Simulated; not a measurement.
# ClFH4Si2: molecular dynamics

Aim: follow the molecule's vibrations and see whether its bonds hold. The start is relaxed first. Runs: 150 steps of 0.5 fs at constant energy, with velocities drawn for 700 K; 40 steps of 2 fs at constant energy, with velocities drawn for 700 K. SMILES of the start: F[Si@@H]([SiH3])Cl.

Method: RKS B3LYP-D4/def2-SVP.

## Step 1: The structure to begin with

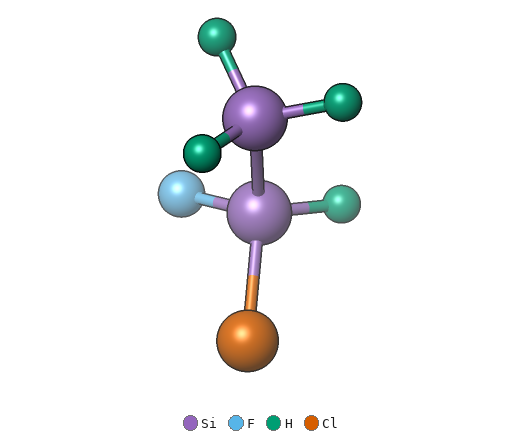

The starting structure, seen from a free direction (silicon purple, fluorine blue, hydrogen teal, chlorine orange).

Structure file:

```xyz
8

Si    0.0000    0.0000    0.0000
F     0.0000    0.0000    1.5900
Si    2.0935    0.0000   -0.7393
H     2.5508   -1.3762   -0.9079
H     2.1573    0.6939   -2.0222
H     2.9510    0.6823    0.2255
H    -0.6877    1.1914   -0.4862
Cl   -1.0032   -1.7381   -0.7093
```

## Step 2: Relaxing the start

File input.yaml:

```yaml
crystal:
  periodic: [false, false, false]
  atoms:
    - { symbol: Si, position_ang: [0.0, 0.0, 0.0] }
    - { symbol: F, position_ang: [0.0, 0.0, 1.59] }
    - { symbol: Si, position_ang: [2.0935, 0.0, -0.7393] }
    - { symbol: H, position_ang: [2.5508, -1.3762, -0.9079] }
    - { symbol: H, position_ang: [2.1573, 0.6939, -2.0222] }
    - { symbol: H, position_ang: [2.951, 0.6823, 0.2255] }
    - { symbol: H, position_ang: [-0.6877, 1.1914, -0.4862] }
    - { symbol: Cl, position_ang: [-1.0032, -1.7381, -0.7093] }
basis:
  gaussian: { orbitals: def2-SVP }
hamiltonian:
  xc: b3lyp
  dispersion: d4
relax:
  f_tol: 0.02
  max_steps: 40
```

Started as:

```
$ dft run input.yaml --threads 1 --pin off --max-ram 2048MiB --backend cpu --events-out ev --progress --plain --runs-dir out
```

Log:

```text
Warning: RAYON_NUM_THREADS=1 ignored (pool sized by the plan → 1); use --threads N
The last accepted step is kept in <dir> (removed where the run ends without a failure and the disk answers)
Engine: dft, aarch64-unknown-linux-gnu
Functional definition: B3LYP
  parameter a0 = 0.2
  parameter ax = 0.72
  parameter ac = 0.81
  exchange = (1 - a0 - ax)*slater_x + ax*b88_x + a0*exact_x
  correlation = (1 - ac)*vwn_rpa_c + ac*lyp_c
870 factors; integrals over basis functions are off by at most 5.7e-4 eV
mean field evaluation 1: about -31051.1035 eV, gradient 3.1e1 eV
mean field evaluation 2: about -31049.1427 eV, gradient 4.9e1 eV
mean field evaluation 4: about -31052.7396 eV, gradient 1.1e0 eV
mean field evaluation 8: about -31052.7480 eV, gradient 7.3e-3 eV
mean field -31052.74797302 eV, -1141.1674396998 hartree, gradient 1.3e-5 eV, S^2 0.000000; 0 other end points of the search recorded, 0 dependent functions left out
the calculation of the forces begins
reference -31052.74822065 eV, -1141.1674488003 hartree; 29, 29 occupied and 59, 59 virtual orbitals, 870 factors
relax step   1: F+E_penalty+E_count = -31053.06471650 eV  Δ(F+E_penalty+E_count) = +0.000e0 eV  max|allowed force component| = 1.346e0 eV/Å  Δτ_max = 0.0000 Å  (24 SCF iters, accepted)
these checks for a lower state are left out or cut short: starts, cluster_reference, orbital_swaps, neighbouring_geometries, increment
870 factors; integrals over basis functions are off by at most 6.1e-4 eV
mean field evaluation 16: about -31052.9320 eV, gradient 1.1e-1 eV
mean field -31052.93666442 eV, -1141.1743739811 hartree, gradient 1.7e-5 eV, S^2 0.000000; 0 other end points of the search recorded, 0 dependent functions left out
the calculation of the forces begins
reference -31052.93691465 eV, -1141.1743831766 hartree; 29, 29 occupied and 59, 59 virtual orbitals, 870 factors
relax step   2: F+E_penalty+E_count = -31053.24927771 eV  Δ(F+E_penalty+E_count) = -1.846e-1 eV  max|allowed force component| = 7.432e-1 eV/Å  Δτ_max = 0.1948 Å  (27 SCF iters, accepted)
these checks for a lower state are left out or cut short: starts, cluster_reference, orbital_swaps, neighbouring_geometries, increment
870 factors; integrals over basis functions are off by at most 6.5e-4 eV
mean field -31052.97474886 eV, -1141.1757735582 hartree, gradient 5.2e-5 eV, S^2 0.000000; 0 other end points of the search recorded, 0 dependent functions left out
the calculation of the forces begins
reference -31052.97500035 eV, -1141.1757828004 hartree; 29, 29 occupied and 59, 59 virtual orbitals, 870 factors
relax step   3: F+E_penalty+E_count = -31053.28600585 eV  Δ(F+E_penalty+E_count) = -3.673e-2 eV  max|allowed force component| = 1.366e-1 eV/Å  Δτ_max = 0.0524 Å  (24 SCF iters, accepted)
these checks for a lower state are left out or cut short: starts, cluster_reference, orbital_swaps, neighbouring_geometries, increment
870 factors; integrals over basis functions are off by at most 6.6e-4 eV
mean field -31052.97791113 eV, -1141.1758897697 hartree, gradient 5.7e-5 eV, S^2 0.000000; 0 other end points of the search recorded, 0 dependent functions left out
the calculation of the forces begins
reference -31052.97816285 eV, -1141.1758990203 hartree; 29, 29 occupied and 59, 59 virtual orbitals, 870 factors
relax step   4: F+E_penalty+E_count = -31053.28920339 eV  Δ(F+E_penalty+E_count) = -3.198e-3 eV  max|allowed force component| = 4.361e-2 eV/Å  Δτ_max = 0.0317 Å  (24 SCF iters, accepted)
these checks for a lower state are left out or cut short: starts, cluster_reference, orbital_swaps, neighbouring_geometries, increment
870 factors; integrals over basis functions are off by at most 6.6e-4 eV
mean field evaluation 32: about -31052.8396 eV, gradient 5.9e0 eV
mean field -31052.99063034 eV, -1141.1763571918 hartree, gradient 8.0e-6 eV, S^2 0.000000; 0 other end points of the search recorded, 0 dependent functions left out
the calculation of the forces begins
reference -31052.99088293 eV, -1141.1763664745 hartree; 29, 29 occupied and 59, 59 virtual orbitals, 870 factors
relax step   5: F+E_penalty+E_count = -31053.30191860 eV  Δ(F+E_penalty+E_count) = -1.272e-2 eV  max|allowed force component| = 4.582e-2 eV/Å  Δτ_max = 0.1467 Å  (27 SCF iters, accepted)
these checks for a lower state are left out or cut short: starts, cluster_reference, orbital_swaps, neighbouring_geometries, increment
870 factors; integrals over basis functions are off by at most 6.7e-4 eV
mean field -31052.98939452 eV, -1141.1763117765 hartree, gradient 1.7e-5 eV, S^2 0.000000; 0 other end points of the search recorded, 0 dependent functions left out
the calculation of the forces begins
reference -31052.98964751 eV, -1141.1763210738 hartree; 29, 29 occupied and 59, 59 virtual orbitals, 870 factors
relax step   6: F+E_penalty+E_count = -31053.30136090 eV  Δ(F+E_penalty+E_count) = +5.577e-4 eV  max|allowed force component| = 2.967e-1 eV/Å  Δτ_max = 0.1913 Å  (27 SCF iters, rejected (line search))
these checks for a lower state are left out or cut short: starts, cluster_reference, orbital_swaps, neighbouring_geometries, increment
870 factors; integrals over basis functions are off by at most 6.3e-4 eV
mean field -31052.99133070 eV, -1141.1763829299 hartree, gradient 6.9e-5 eV, S^2 0.000000; 0 other end points of the search recorded, 0 dependent functions left out
the calculation of the forces begins
reference -31052.99158216 eV, -1141.1763921706 hartree; 29, 29 occupied and 59, 59 virtual orbitals, 870 factors
relax step   7: F+E_penalty+E_count = -31053.30441171 eV  Δ(F+E_penalty+E_count) = -2.493e-3 eV  max|allowed force component| = 1.152e-1 eV/Å  Δτ_max = 0.0956 Å  (24 SCF iters, accepted)
these checks for a lower state are left out or cut short: starts, cluster_reference, orbital_swaps, neighbouring_geometries, increment
870 factors; integrals over basis functions are off by at most 6.3e-4 eV
mean field -31052.99773261 eV, -1141.1766181956 hartree, gradient 6.7e-5 eV, S^2 0.000000; 0 other end points of the search recorded, 0 dependent functions left out
the calculation of the forces begins
reference -31052.99798521 eV, -1141.1766274785 hartree; 29, 29 occupied and 59, 59 virtual orbitals, 870 factors
relax step   8: F+E_penalty+E_count = -31053.30995051 eV  Δ(F+E_penalty+E_count) = -5.539e-3 eV  max|allowed force component| = 1.565e-1 eV/Å  Δτ_max = 0.0899 Å  (24 SCF iters, accepted)
these checks for a lower state are left out or cut short: starts, cluster_reference, orbital_swaps, neighbouring_geometries, increment
870 factors; integrals over basis functions are off by at most 6.3e-4 eV
mean field -31052.99923999 eV, -1141.1766735908 hartree, gradient 1.2e-5 eV, S^2 0.000000; 0 other end points of the search recorded, 0 dependent functions left out
the calculation of the forces begins
reference -31052.99949258 eV, -1141.1766828734 hartree; 29, 29 occupied and 59, 59 virtual orbitals, 870 factors
relax step   9: F+E_penalty+E_count = -31053.31137983 eV  Δ(F+E_penalty+E_count) = -1.429e-3 eV  max|allowed force component| = 8.989e-2 eV/Å  Δτ_max = 0.0112 Å  (23 SCF iters, accepted)
these checks for a lower state are left out or cut short: starts, cluster_reference, orbital_swaps, neighbouring_geometries, increment
870 factors; integrals over basis functions are off by at most 6.4e-4 eV
mean field evaluation 64: about -31053.0002 eV, gradient 3.6e-2 eV
mean field -31053.00020354 eV, -1141.1767090006 hartree, gradient 5.2e-5 eV, S^2 0.000000; 0 other end points of the search recorded, 0 dependent functions left out
the calculation of the forces begins
reference -31053.00045608 eV, -1141.1767182812 hartree; 29, 29 occupied and 59, 59 virtual orbitals, 870 factors
relax step  10: F+E_penalty+E_count = -31053.31240696 eV  Δ(F+E_penalty+E_count) = -1.027e-3 eV  max|allowed force component| = 6.329e-3 eV/Å  Δτ_max = 0.0284 Å  (24 SCF iters, accepted)
these checks for a lower state are left out or cut short: starts, cluster_reference, orbital_swaps, neighbouring_geometries, increment
870 factors; integrals over basis functions are off by at most 6.6e-4 eV
mean field -31053.00038376 eV, -1141.1767156234 hartree, gradient 5.2e-5 eV, S^2 0.000000; 0 other end points of the search recorded, 0 dependent functions left out
the calculation of the forces begins
reference -31053.00063628 eV, -1141.1767249035 hartree; 29, 29 occupied and 59, 59 virtual orbitals, 870 factors
relax step  11: F+E_penalty+E_count = -31053.31267622 eV  Δ(F+E_penalty+E_count) = -2.693e-4 eV  max|allowed force component| = 1.029e-2 eV/Å  Δτ_max = 0.0329 Å  (24 SCF iters, accepted)
870 factors; integrals over basis functions are off by at most 6.6e-4 eV
mean field -31053.00038376 eV, -1141.1767156234 hartree, gradient 5.2e-5 eV, S^2 0.000000; 1 other end points of the search recorded, 0 dependent functions left out
the calculation of the forces begins
reference -31053.00063628 eV, -1141.1767249035 hartree; 29, 29 occupied and 59, 59 virtual orbitals, 870 factors
Total energy: -31053.31292874 eV, -1141.1882014396 hartree
Atom 0 at    -0.048068     0.017173     0.016698 Å, force     0.007254     0.008464    -0.004711 eV/Å
Atom 1 at    -0.063943    -0.348196     1.602674 Å, force    -0.004315    -0.003980     0.003212 eV/Å
Atom 2 at     2.166290    -0.005826    -0.754002 Å, force     0.001764    -0.003599     0.000551 eV/Å
Atom 3 at     2.731446    -1.367781    -0.539305 Å, force     0.000881     0.003330    -0.000622 eV/Å
Atom 4 at     2.164757     0.315394    -2.210373 Å, force     0.001601    -0.000401     0.000761 eV/Å
Atom 5 at     2.984722     1.003766    -0.022024 Å, force     0.001067    -0.000037    -0.001919 eV/Å
Atom 6 at    -0.779757     1.300597    -0.148422 Å, force    -0.004698    -0.010288    -0.001215 eV/Å
Atom 7 at    -1.093747    -1.461826    -0.994646 Å, force    -0.003553     0.006511     0.003943 eV/Å
Dipole moment:     0.195252     0.229096    -0.166002 e Å
```

Wall time 33 s (1 thread of Arm Neoverse V2, shared host); peak memory 0.17 GiB.

Relaxation path:

```
step  energy from step 1 (eV)  largest force component (eV/Å)
   1                   0.0000                          1.3455
   2                  -0.1846                          0.7432
   3                  -0.2213                          0.1366
   4                  -0.2245                          0.0436
   5                  -0.2372                          0.0458
  6x                  -0.2366                          0.2967
   7                  -0.2397                          0.1152
   8                  -0.2452                          0.1565
   9                  -0.2467                          0.0899
  10                  -0.2477                          0.0063
  11                  -0.2480                          0.0103
```

Step 1 is the start. 1 step was tried and not accepted (6; marked x where the table lists them).

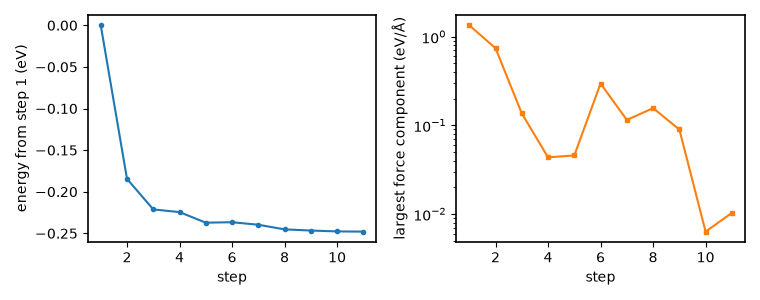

How energy and force went from step to step.

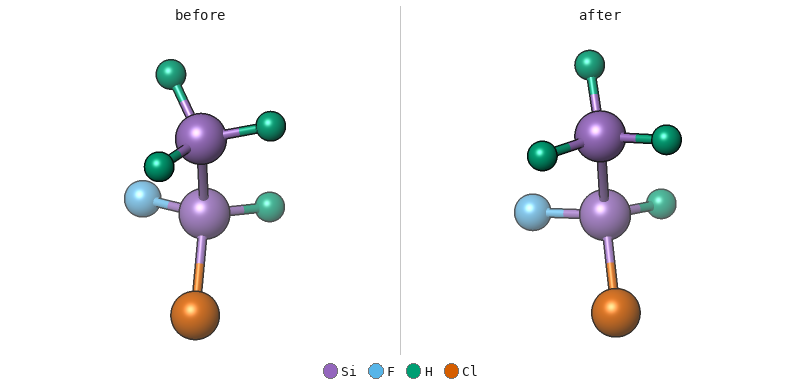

The structure before (left) and after (right), drawn at the same scale.

After: Bond lengths: Si1–F2 1.628 Å, Si1–Si3 2.345 Å, Si3–H4 1.490 Å, Si3–H5 1.491 Å, Si3–H6 1.492 Å, Si1–H7 1.487 Å, Si1–Cl8 2.075 Å. Angles: F2–Si1–Si3 109.1°, F2–Si1–H7 107.3°, F2–Si1–Cl8 108.1°, Si3–Si1–H7 115.9°, Si3–Si1–Cl8 108.0°, H7–Si1–Cl8 108.3°, Si1–Si3–H4 108.6°, Si1–Si3–H5 108.5°, Si1–Si3–H6 110.5°, H4–Si3–H5 109.8°, H4–Si3–H6 109.9°, H5–Si3–H6 109.5°.

## Step 3: Run 1

150 steps of 0.5 fs at constant energy, with velocities drawn for 700 K, from the relaxed start.

File input.yaml:

```yaml
crystal:
  periodic: [false, false, false]
  atoms:
    - { symbol: Si, position_ang: [-0.048068, 0.017173, 0.016698] }
    - { symbol: F, position_ang: [-0.063943, -0.348196, 1.602674] }
    - { symbol: Si, position_ang: [2.16629, -0.005826, -0.754002] }
    - { symbol: H, position_ang: [2.731446, -1.367781, -0.539305] }
    - { symbol: H, position_ang: [2.164757, 0.315394, -2.210373] }
    - { symbol: H, position_ang: [2.984722, 1.003766, -0.022024] }
    - { symbol: H, position_ang: [-0.779757, 1.300597, -0.148422] }
    - { symbol: Cl, position_ang: [-1.093747, -1.461826, -0.994646] }
basis:
  gaussian: { orbitals: def2-SVP }
hamiltonian:
  xc: b3lyp
  dispersion: d4
md:
  timestep: 0.5
  n_steps: 150
  ensemble: nve
  temperature: 700.0
  initial_velocities: maxwell_boltzmann
  seed: 188697
```

Started as:

```
$ dft run input.yaml --threads 1 --pin off --max-ram 2048MiB --backend cpu --events-out ev --progress --plain --runs-dir out
```

Log, shortened:

```text
Warning: RAYON_NUM_THREADS=1 ignored (pool sized by the plan → 1); use --threads N
[...]
[... 1 set-up line as earlier in the session ...]
[...]
877 factors; integrals over basis functions are off by at most 3.9e-4 eV
[...]
mean field -31053.00037358 eV, -1141.1767152496 hartree, gradient 1.3e-5 eV, S^2 0.000000; 0 other end points of the search recorded, 0 dependent functions left out
[...]
reference -31053.00062500 eV, -1141.1767244891 hartree; 29, 29 occupied and 59, 59 virtual orbitals, 877 factors
md step     0: t =     0.00 fs  T =   700.0 K  F+E_penalty+E_count = -31053.31266603 eV  E_kin = 0.542892 eV  conserved = -31052.76977404 eV  (24 SCF iters)
[...]
md step    19: t =     9.50 fs  T =   382.9 K  F+E_penalty+E_count = -31053.06601858 eV  E_kin = 0.296969 eV  conserved = -31052.76904919 eV  (25 SCF iters, 3 dispersion substeps)
[...]
md step    38: t =    19.00 fs  T =   257.7 K  F+E_penalty+E_count = -31052.96807401 eV  E_kin = 0.199883 eV  conserved = -31052.76819056 eV  (23 SCF iters, 3 dispersion substeps)
[...]
md step    57: t =    28.50 fs  T =   286.4 K  F+E_penalty+E_count = -31052.99105605 eV  E_kin = 0.222130 eV  conserved = -31052.76892640 eV  (26 SCF iters, 3 dispersion substeps)
[...]
md step    74: t =    37.00 fs  T =   396.6 K  F+E_penalty+E_count = -31053.07669399 eV  E_kin = 0.307616 eV  conserved = -31052.76907770 eV  (26 SCF iters, 3 dispersion substeps)
md step    75: t =    37.50 fs  T =   416.7 K  F+E_penalty+E_count = -31053.09244877 eV  E_kin = 0.323180 eV  conserved = -31052.76926894 eV  (26 SCF iters, 3 dispersion substeps)
```

## Step 4: The output, continued: dynamics from the start

The log, continued, shortened:

```text
md step    76: t =    38.00 fs  T =   427.1 K  F+E_penalty+E_count = -31053.10064012 eV  E_kin = 0.331213 eV  conserved = -31052.76942752 eV  (26 SCF iters, 3 dispersion substeps)
[...]
md step    94: t =    47.00 fs  T =   255.2 K  F+E_penalty+E_count = -31052.96668296 eV  E_kin = 0.197928 eV  conserved = -31052.76875482 eV  (26 SCF iters, 3 dispersion substeps)
[...]
md step   112: t =    56.00 fs  T =   358.4 K  F+E_penalty+E_count = -31053.04647030 eV  E_kin = 0.277946 eV  conserved = -31052.76852410 eV  (24 SCF iters, 3 dispersion substeps)
[...]
md step   130: t =    65.00 fs  T =   238.8 K  F+E_penalty+E_count = -31052.95344566 eV  E_kin = 0.185186 eV  conserved = -31052.76825988 eV  (23 SCF iters, 3 dispersion substeps)
[...]
Total energy: -31053.14284922 eV, -1141.1819511326 hartree
Atom 0 at    -0.025249     0.044807    -0.023390 Å, force    -0.126682    -1.585870     0.180863 eV/Å
Atom 1 at    -0.113495    -0.343465     1.570370 Å, force     0.173501     0.272368    -0.433779 eV/Å
Atom 2 at     2.262170     0.045980    -0.740855 Å, force    -0.636976    -0.187401     0.111888 eV/Å
Atom 3 at     2.474327    -1.263219    -1.383124 Å, force     0.191302    -0.354307     0.042760 eV/Å
Atom 4 at     2.438654     1.042785    -1.819315 Å, force     0.044948     0.328922    -0.003943 eV/Å
Atom 5 at     3.163625     0.272383     0.426651 Å, force    -0.007148     0.032084    -0.103805 eV/Å
Atom 6 at    -0.719418     1.307111    -0.215365 Å, force    -0.374133     0.508630    -0.106198 eV/Å
Atom 7 at    -1.168509    -1.530342    -0.953970 Å, force     0.735189     0.985573     0.312214 eV/Å
Dipole moment:     0.334183     0.333432    -0.165568 e Å
```

Wall time 6.7 min (1 thread of Arm Neoverse V2, shared host); peak memory 0.17 GiB.

## Step 5: Frames and traces

One step in 8; energies are changes from step 0:

```
time (fs)  T (K)  potential energy change (meV/atom)  total energy change (meV/atom)
      0.0    700                                 0.0                            0.00
      4.0    440                                25.4                            0.20
      8.0    473                                22.0                            0.04
     12.0    271                                41.8                            0.23
     16.0    428                                26.4                            0.06
     20.0    274                                41.5                            0.18
     24.0    372                                31.8                            0.03
     28.0    242                                44.5                            0.16
     32.0    337                                35.3                            0.12
     36.0    342                                34.8                            0.13
     40.0    338                                35.2                            0.09
     44.0    275                                41.2                            0.08
     48.0    211                                47.6                            0.18
     52.0    379                                31.2                            0.10
     56.0    358                                33.3                            0.16
     60.0    441                                25.1                            0.02
     64.0    236                                45.2                            0.20
     68.0    398                                29.3                            0.07
     72.0    325                                36.6                            0.21
     75.0    481                                21.3                            0.02
```

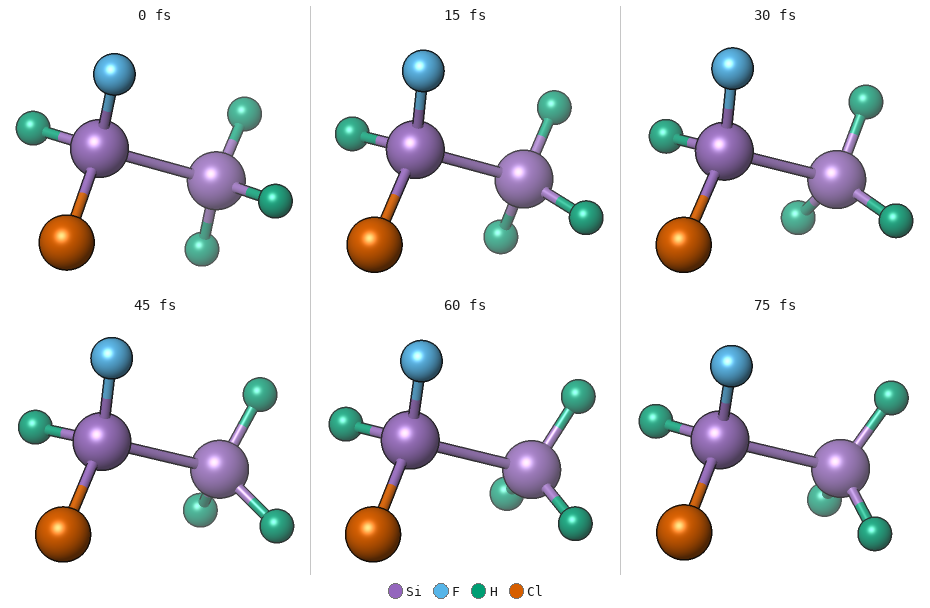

Six frames of the run, seen from a chosen angle. Sticks join atoms within a bonding distance in each frame.

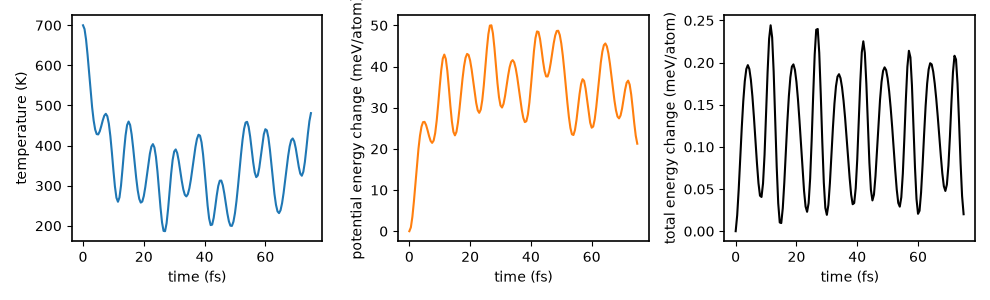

Traces against time; each panel has its own scale.

(Continued in part 2 of 2.)
